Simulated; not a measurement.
# States layer by layer in three layers of alpha-In₂Se₃ ferroelectric layer

The density of states of three layers of alpha-In₂Se₃ ferroelectric layer, projected onto the atoms of each layer (PBE-D3(BJ), 12 × 12 k-points in the plane). Symbols along the top name the layers, the dashed line is the Fermi level. The brightest or darkest 1 % of values share one colour.

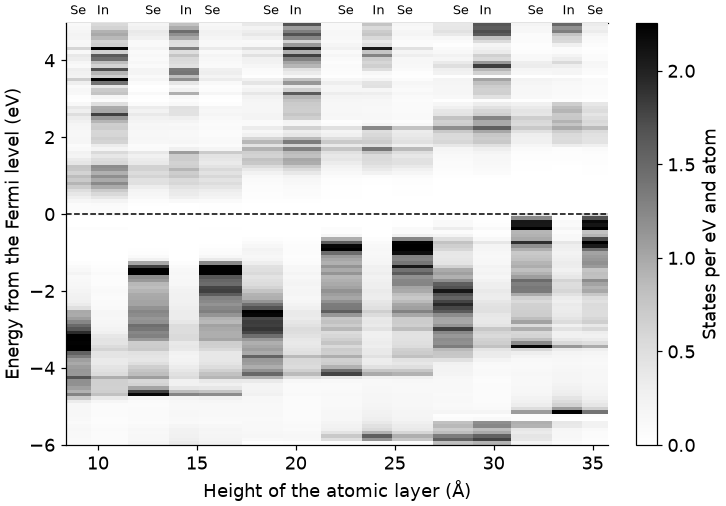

Within 1 eV of the Fermi level the Se layer at 35.1 Å has the most states, 1.08 per eV and atom, and the In layer at 24.2 Å the fewest, 0.03. Spin–orbit coupling is left out. Whether such a sheet can be made isn't tested here.

Values given without a source come from calculations.

Run time: 3 min on 8 threads of Arm Neoverse N1, shared host (SCF, bands and DOS, PBE-D3(BJ), In2Se3, 15 atoms, k-mesh 12×12×1, cutoff 420 eV).
